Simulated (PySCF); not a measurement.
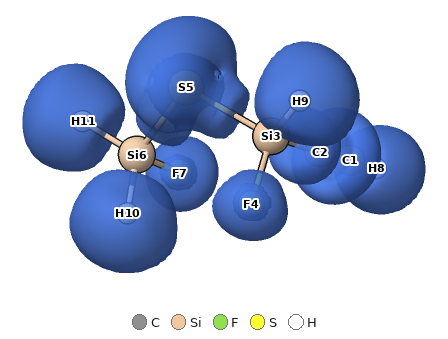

Figure 1: C2H4F2SSi2. Isosurface of the electron localisation function at 0.75 (blue), seen from one side. Only the valence region is drawn (cores and ρ < 0.01 e/Å³ removed).

Geometry: GFN2-xTB.

All numbers below come from PySCF 2.14.0, PBE0/pcSseg-1, SCF density, gas phase, non-relativistic.

| atom | x (Å) | y (Å) | z (Å) |
| --- | --- | --- | --- |
| C | 1.8906 | 0.2548 | 1.9408 |
| C | 1.6445 | -0.0125 | 0.7946 |
| Si | 1.1746 | -0.4741 | -0.9237 |
| F | 0.9702 | 0.9017 | -1.7379 |
| S | -0.6974 | -1.5383 | -0.9600 |
| Si | -2.1052 | -0.0731 | -0.3002 |
| F | -1.6850 | 0.4239 | 1.1696 |
| H | 2.1148 | 0.5050 | 2.9378 |
| H | 2.1206 | -1.2760 | -1.6615 |
| H | -2.0705 | 1.1202 | -1.1167 |
| H | -3.3517 | -0.7890 | -0.1688 |

What do the ELF domains correspond to?

Answer. At this value the surface marks out one region between bonded C–C atoms (shared pairs), one region between bonded C–Si atoms (shared pairs), four regions around hydrogen nuclei, one region on S in which the atom's valence shell and bonds are merged and two regions wrapped around F (its lone pairs, merged into a ring or cap).

Values along some short contacts:
C–C (1.20 Å): the ELF peaks at about 0.85 between the atoms: a multiple bond. Si–F (1.61 Å): the ELF peaks at about 0.80 in the valence shell of F, 0.6 Å from its nucleus, and is about 0.50 at the midpoint.

The PBE0/pcSseg-1 NMR shielding run behind this (11 atoms in its input) took 69 s of wall time on one thread of Intel Xeon at 2.5 GHz, with a peak memory of 0.73 GiB. The host was shared, so the time is rough.
